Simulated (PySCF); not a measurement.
# C2H6N2: magnetic properties

What do calculations give for the magnetic properties of C2H6N2 (`C=NNC`)?

Programs: PySCF 2.14.0, with routines of our own; each step states its level. All values are computed. Atoms count from 0.

## 1. The system as given

10 atoms, charge 0, multiplicity 1; geometry from: GFN2-xTB.

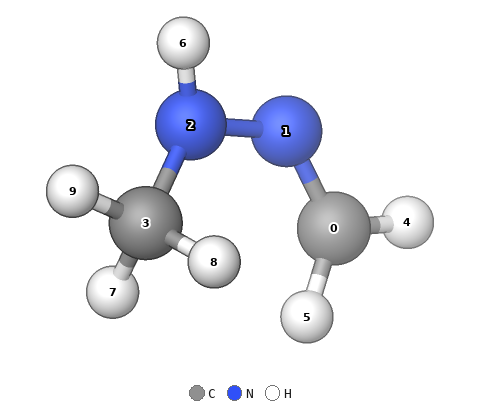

The starting geometry (carbon grey, nitrogen blue, hydrogen white).

## 2. Magnetic properties: GIAO PBE/aug-pcSseg-1

The job: settings as JSON, then the geometry in Å.

```
{"job": {"kind": "mag", "xc": "PBE", "basis": "aug-pcSseg-1", "isotopologues": 4}, "charge": 0, "multiplicity": 1}
C      1.623450    -0.318204    -0.154095
N      1.021163     0.793566    -0.111291
N     -0.305266     0.912171    -0.130971
C     -1.216208    -0.191384     0.091041
H      2.697974    -0.279492    -0.193246
H      1.156756    -1.300957    -0.162919
H     -0.598016     1.810681     0.224327
H     -1.128487    -0.906398    -0.729187
H     -1.012088    -0.712904     1.034544
H     -2.230395     0.197576     0.109270
```

With the program's defaults for keys left out, this is: GIAO PBE/aug-pcSseg-1 magnetisability, rotational g tensor and spin-rotation constants, non-relativistic, gas phase.

Launch:

```bash
$ OMP_NUM_THREADS=1 python excited_run.py task.json out
```

One launch serves the whole session: the jobs run in the order shown.

Log:

```text
coarse grid: 8016 points
cycle   1  E = -188.9530000368  dE =  3.709e-01  |g| = 4.055e-01  |ddm| = 4.575e+00
cycle   2  E = -188.9131280172  dE =  3.987e-02  |g| = 5.555e-01  |ddm| = 1.214e+00
cycle   3  E = -188.9949013441  dE = -8.177e-02  |g| = 1.145e-01  |ddm| = 7.148e-01
cycle   4  E = -188.9970363597  dE = -2.135e-03  |g| = 6.835e-02  |ddm| = 2.162e-01
cycle   5  E = -188.9981749292  dE = -1.139e-03  |g| = 9.942e-03  |ddm| = 8.162e-02
cycle   6  E = -188.9981893268  dE = -1.440e-05  |g| = 6.057e-03  |ddm| = 2.054e-02
cycle   7  E = -188.9981970086  dE = -7.682e-06  |g| = 9.033e-04  |ddm| = 7.854e-03
final grid: 76632 points
cycle   8  E = -189.0267883219  dE = -4.303e-05  |g| = 1.161e-02  |ddm| = 2.011e-01
cycle   9  E = -189.0267365670  dE =  5.175e-05  |g| = 1.835e-02  |ddm| = 3.081e-02
cycle  10  E = -189.0268143871  dE = -7.782e-05  |g| = 5.474e-03  |ddm| = 2.229e-02
cycle  11  E = -189.0268219706  dE = -7.583e-06  |g| = 4.912e-04  |ddm| = 6.169e-03
cycle  12  E = -189.0268220167  dE = -4.616e-08  |g| = 1.935e-04  |ddm| = 1.108e-03
cycle  13  E = -189.0268220237  dE = -6.958e-09  |g| = 6.919e-05  |ddm| = 2.733e-04
cycle  14  E = -189.0268220246  dE = -9.576e-10  |g| = 8.901e-06  |ddm| = 9.658e-05
converged SCF energy = -189.0268220246

Magnetisability tensor (1e-30 J/T^2)
     -518.89      -47.66       -7.98
      -47.66     -546.54       -0.55
       -7.98       -0.55     -679.19
isotropic -581.54   principal values    -679.66   -582.06   -482.90
isotropic susceptibility -35.021 1e-6 cm^3/mol

Inertial axes            a          b          c
rot. const./GHz     19.7053     6.2633     4.9199
chi total           -31.037    -33.101    -40.926
chi diamagnetic    -119.981   -256.195   -312.962
chi paramagnetic     88.944    223.094    272.036
quadrupole/D A        2.634      0.552     -3.187
g nuclear            0.6823     0.6213     0.6243
g electronic        -0.8234    -0.6564    -0.6288
g total             -0.1411    -0.0352    -0.0044

Spin-rotation constants (kHz, H = +C I.J)
atom  isotope        aa         bb         cc
  1    14N        6.309      1.373      0.232
  2    14N        1.303      0.775      0.391
  4     1H        1.936     -0.653     -0.516
  5     1H       -0.968      0.341     -0.542
  6     1H       -1.947      0.237     -0.388
  7     1H       -1.785     -0.310     -0.129
  8     1H       -1.756     -0.443     -0.059
  9     1H        0.739     -0.601     -0.568
  0    13C*       7.749      1.930      0.812
  3    13C*       3.721      0.996      0.746
* in the singly substituted isotopologue

Isotopologues: g along a, b, c
2H    at 4,5,6,7,8,9       -0.1056    -0.0286    -0.0039
13C   at 0                 -0.1408    -0.0337    -0.0042
15N   at 1                 -0.1388    -0.0350    -0.0043
15N   at 2                 -0.1394    -0.0349    -0.0045
```

It took 15 s on 1 thread of Arm Neoverse V2, shared host; peak memory 0.45 GiB.

Key values:

```
              quantity                      value
       magnetisability            -582·10⁻³⁰ J/T²
  molar susceptibility         -35.0·10⁻⁶ cm³/mol
rotational g (a, b, c)  -0.1411, -0.0352, -0.0044
```

The fields below are evaluated on a grid from the run's orbitals.

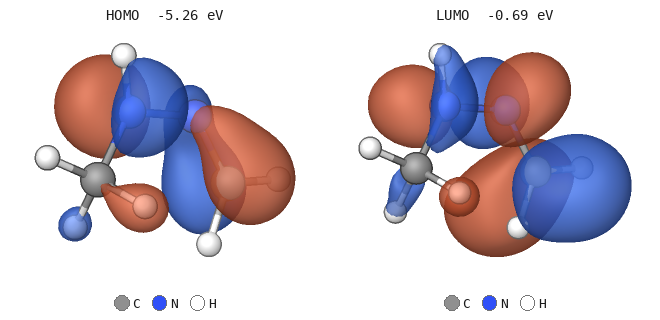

Frontier orbitals at PBE/aug-pcSseg-1; each surface holds 70 % of the orbital's density, blue and red mark the sign.

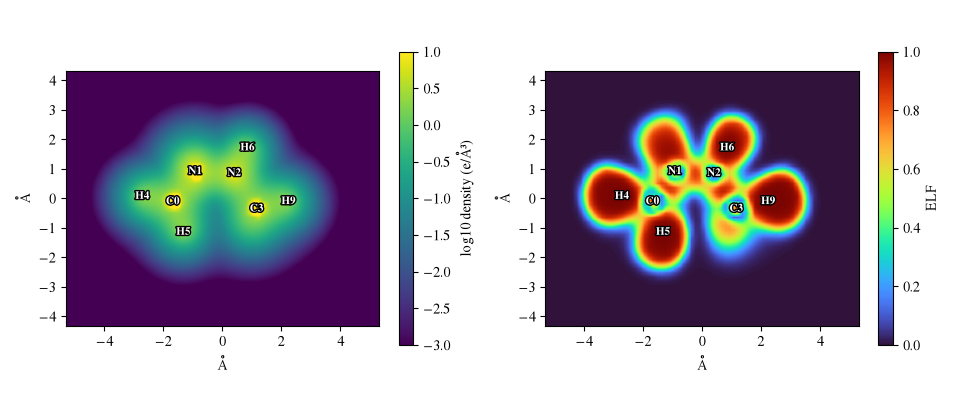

Density (left) and ELF (right) in a plane through or near 8 of the atoms.

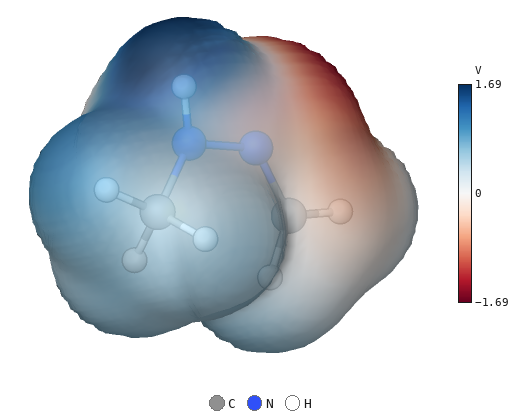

Electrostatic potential on the surface of density 0.002 e/bohr³; red is low, blue high. It runs from -1.56 V near N1 to 1.69 V near H6.

## 3. Magnetic properties: GIAO B97-2/aug-cc-pVDZ

Settings changed since step 2:

```diff
@@ -1,2 +1,2 @@
-{"job": {"kind": "mag", "xc": "PBE", "basis": "aug-pcSseg-1", "isotopologues": 4}, "charge": 0, "multiplicity": 1}
+{"job": {"kind": "mag", "xc": "B97-2", "basis": "aug-cc-pVDZ"}, "charge": 0, "multiplicity": 1}
 C      1.623450    -0.318204    -0.154095
```

Method: GIAO B97-2/aug-cc-pVDZ magnetisability, rotational g tensor and spin-rotation constants, non-relativistic, gas phase.

Log:

```text
coarse grid: 8016 points
cycle   1  E = -189.2029244384  dE =  4.393e-01  |g| = 2.625e-01  |ddm| = 6.631e+00
cycle   2  E = -189.2066955818  dE = -3.771e-03  |g| = 2.452e-01  |ddm| = 1.114e+00
cycle   3  E = -189.2222505522  dE = -1.555e-02  |g| = 4.721e-02  |ddm| = 5.169e-01
cycle   4  E = -189.2226016306  dE = -3.511e-04  |g| = 2.581e-02  |ddm| = 9.129e-02
cycle   5  E = -189.2227488853  dE = -1.473e-04  |g| = 6.419e-03  |ddm| = 4.065e-02
cycle   6  E = -189.2227564899  dE = -7.605e-06  |g| = 3.153e-03  |ddm| = 1.135e-02
final grid: 76632 points
cycle   7  E = -189.2296091572  dE = -3.672e-05  |g| = 6.521e-03  |ddm| = 1.449e-01
cycle   8  E = -189.2295840206  dE =  2.514e-05  |g| = 1.235e-02  |ddm| = 2.610e-02
cycle   9  E = -189.2296191457  dE = -3.513e-05  |g| = 1.091e-03  |ddm| = 1.601e-02
cycle  10  E = -189.2296194035  dE = -2.578e-07  |g| = 3.245e-04  |ddm| = 2.008e-03
cycle  11  E = -189.2296194226  dE = -1.908e-08  |g| = 1.409e-04  |ddm| = 6.017e-04
cycle  12  E = -189.2296194272  dE = -4.655e-09  |g| = 2.139e-05  |ddm| = 2.635e-04
cycle  13  E = -189.2296194273  dE = -1.090e-10  |g| = 2.643e-06  |ddm| = 3.820e-05
converged SCF energy = -189.2296194273

Magnetisability tensor (1e-30 J/T^2)
     -523.36      -46.20       -7.04
      -46.20     -545.62        0.26
       -7.04        0.26     -682.75
isotropic -583.91   principal values    -683.09   -581.85   -486.81
isotropic susceptibility -35.164 1e-6 cm^3/mol

Inertial axes            a          b          c
rot. const./GHz     19.7053     6.2633     4.9199
chi total           -31.320    -33.046    -41.127
chi diamagnetic    -119.200   -255.397   -312.143
chi paramagnetic     87.880    222.351    271.017
quadrupole/D A        2.665      0.554     -3.219
g nuclear            0.6823     0.6213     0.6243
g electronic        -0.8135    -0.6543    -0.6264
g total             -0.1312    -0.0330    -0.0021

Spin-rotation constants (kHz, H = +C I.J)
atom  isotope        aa         bb         cc
  1    14N        5.979      1.275      0.195
  2    14N        1.086      0.693      0.333
  4     1H        1.925     -0.653     -0.520
  5     1H       -0.996      0.327     -0.548
  6     1H       -1.935      0.221     -0.401
  7     1H       -1.811     -0.316     -0.136
  8     1H       -1.794     -0.448     -0.063
  9     1H        0.691     -0.607     -0.564
  0    13C*       7.275      1.756      0.679
  3    13C*       3.143      0.860      0.661
* in the singly substituted isotopologue
```

Wall time 8.9 s (1 thread of Arm Neoverse V2, shared host); peak memory 0.53 GiB.

In short:

```
              quantity                      value
       magnetisability            -584·10⁻³⁰ J/T²
  molar susceptibility         -35.2·10⁻⁶ cm³/mol
rotational g (a, b, c)  -0.1312, -0.0330, -0.0021
```

## 4. Magnetic properties: common gauge origin revPBE/STO-3G

Settings changed since step 3:

```diff
@@ -1,2 +1,2 @@
-{"job": {"kind": "mag", "xc": "B97-2", "basis": "aug-cc-pVDZ"}, "charge": 0, "multiplicity": 1}
+{"job": {"kind": "mag", "xc": "revPBE", "basis": "STO-3G", "gauge": [0, 0, 0], "scf": {"damp": 0.1}}, "charge": 0, "multiplicity": 1}
 C      1.623450    -0.318204    -0.154095
```

Method: common gauge origin revPBE/STO-3G magnetisability, rotational g tensor and spin-rotation constants, non-relativistic, gas phase.

Log:

```text
damping 0.10 in the first 6 cycles
final grid: 76632 points
cycle   1  E = -186.7984466344  dE =  5.170e-01  |g| = 1.941e-01  |ddm| = 4.103e+00
cycle   2  E = -186.7950618957  dE =  3.385e-03  |g| = 2.378e-01  |ddm| = 6.596e-01
cycle   3  E = -186.7235827468  dE =  7.148e-02  |g| = 5.178e-01  |ddm| = 1.013e+00
cycle   4  E = -186.4958070796  dE =  2.278e-01  |g| = 9.337e-01  |ddm| = 2.017e+00
cycle   5  E = -186.0040944362  dE =  4.917e-01  |g| = 1.423e+00  |ddm| = 3.255e+00
cycle   6  E = -179.1255463922  dE =  6.879e+00  |g| = 4.026e+00  |ddm| = 9.364e+00
cycle   7  E = -172.3292669403  dE =  6.796e+00  |g| = 3.133e+00  |ddm| = 1.349e+01
cycle   8  E = -178.5402976404  dE = -6.211e+00  |g| = 3.930e+00  |ddm| = 1.317e+01
cycle   9  E = -184.2094458728  dE = -5.669e+00  |g| = 2.907e+00  |ddm| = 6.240e+00
cycle  10  E = -180.4161928954  dE =  3.793e+00  |g| = 3.652e+00  |ddm| = 6.173e+00
cycle  11  E = -180.2207994331  dE =  1.954e-01  |g| = 3.747e+00  |ddm| = 5.767e-01
cycle  12  E = -180.3986886537  dE = -1.779e-01  |g| = 3.691e+00  |ddm| = 4.309e-01
cycle  13  E = -185.1049786410  dE = -4.706e+00  |g| = 2.222e+00  |ddm| = 7.059e+00
cycle  14  E = -185.6362107888  dE = -5.312e-01  |g| = 1.774e+00  |ddm| = 1.774e+00
cycle  15  E = -185.8227090144  dE = -1.865e-01  |g| = 1.661e+00  |ddm| = 1.222e+00
cycle  16  E = -186.6360412079  dE = -8.133e-01  |g| = 7.244e-01  |ddm| = 3.367e+00
cycle  17  E = -186.7985761243  dE = -1.625e-01  |g| = 2.198e-01  |ddm| = 1.217e+00
cycle  18  E = -186.8136457252  dE = -1.507e-02  |g| = 2.847e-02  |ddm| = 3.053e-01
cycle  19  E = -186.8139004415  dE = -2.547e-04  |g| = 1.208e-02  |ddm| = 5.568e-02
cycle  20  E = -186.8139498539  dE = -4.941e-05  |g| = 3.611e-03  |ddm| = 1.538e-02
cycle  21  E = -186.8139540129  dE = -4.159e-06  |g| = 5.911e-04  |ddm| = 4.772e-03
cycle  22  E = -186.8139541157  dE = -1.028e-07  |g| = 7.708e-05  |ddm| = 7.963e-04
cycle  23  E = -186.8139541181  dE = -2.414e-09  |g| = 1.547e-05  |ddm| = 1.664e-04
cycle  24  E = -186.8139541182  dE = -8.356e-11  |g| = 2.992e-06  |ddm| = 2.225e-05
converged SCF energy = -186.8139541182

Magnetisability tensor (1e-30 J/T^2)
    -1459.82     -229.09     -192.60
     -229.09    -3384.54       -7.94
     -192.60       -7.94    -3814.48
isotropic -2886.28   principal values   -3831.77  -3409.26  -1417.81
isotropic susceptibility -173.816 1e-6 cm^3/mol

Inertial axes            a          b          c
rot. const./GHz     19.7053     6.2633     4.9199
chi total           -86.175   -204.539   -230.734
chi diamagnetic    -114.991   -252.053   -309.639
chi paramagnetic     28.816     47.515     78.905
quadrupole/D A        1.210      0.570     -1.780
g nuclear            0.6823     0.6213     0.6243
g electronic        -0.2668    -0.1398    -0.1824
g total              0.4156     0.4815     0.4420

Spin-rotation constants (kHz, H = +C I.J)
atom  isotope        aa         bb         cc
  1    14N        4.702      0.758      0.229
  2    14N        1.359      0.470      0.124
  4     1H        0.552      3.576      1.752
  5     1H        2.272     -1.996     -1.335
  6     1H        3.411     -0.454      0.160
  7     1H       -0.876     -1.678     -0.661
  8     1H       -0.990     -1.553     -0.668
  9     1H       -2.291      2.757      1.535
  0    13C*       5.693      1.574      0.576
  3    13C*       2.432      0.850      0.549
* in the singly substituted isotopologue
```

It took 2.3 s on 1 thread of Arm Neoverse V2, shared host; peak memory 0.38 GiB.

It converged, yet the result is unsound: a common gauge origin replaces GIAOs, so the magnetic properties depend on where the origin lies; the basis STO-3G is minimal.

## 5. Magnetic properties side by side

```csv
level,ξ (10⁻³⁰ J/T²),g(a),g(b),gap (eV),functions,time
GIAO PBE/aug-pcSseg-1,-582,-0.1411,-0.0352,4.57,158,15 s
GIAO B97-2/aug-cc-pVDZ,-584,-0.1312,-0.0330,6.05,146,8.9 s
```

## 6. Results

```
                                              quantity                               value
       magnetisability (step 2, GIAO PBE/aug-pcSseg-1)                     -582·10⁻³⁰ J/T²
  molar susceptibility (step 2, GIAO PBE/aug-pcSseg-1)                  -35.0·10⁻⁶ cm³/mol
rotational g (a, b, c) (step 2, GIAO PBE/aug-pcSseg-1)           -0.1411, -0.0352, -0.0044
                 surface potential, least and greatest                  -1.56 V and 1.69 V
                       magnetisability over the levels             -584 to -582·10⁻³⁰ J/T²
                                                  runs  0 failed, 1 ended on unsound input
```

What this shows: By nearest atom (PBE/aug-pcSseg-1), the HOMO sits on N2 42 %; C0 26 % and the LUMO on N1 33 %; C0 23 %. The magnetisability spreads by 0.4 % over 2 levels, from GIAO B97-2/aug-cc-pVDZ (8.9 s) to GIAO PBE/aug-pcSseg-1 (15 s); the runs took 8.9 s to 15 s. Two levels can agree by chance, so this spread shows no convergence. Vibrational averaging and real surroundings are missing from these values.
